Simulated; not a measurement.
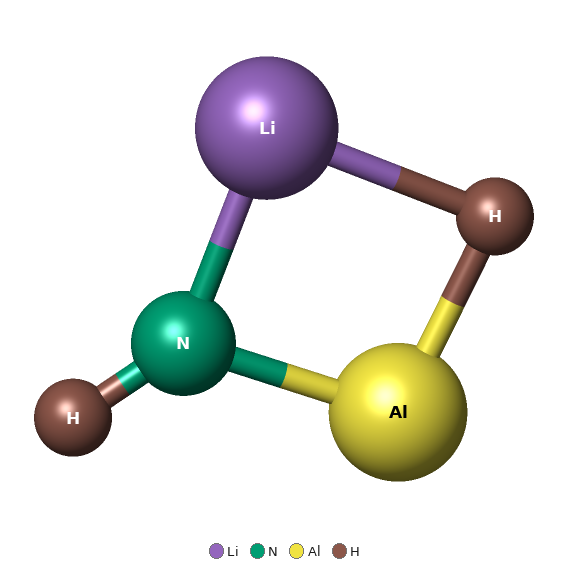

Simulated data, not a measurement (program: the program).

A ball-and-stick model of a molecule.

Charge 0, doublet.

Description:

Formula AlH₂LiN. The point group is Cs. It is an open-shell species. All atoms lie on one plane. Coordination, clear cases only: 1 Li bent; 1 Al bent.

Time and hardware: the run behind this (5 atoms in its input) took 27 s of wall time on 2 threads of Intel Xeon Platinum 8559C. The host was shared, and the program was a development build.
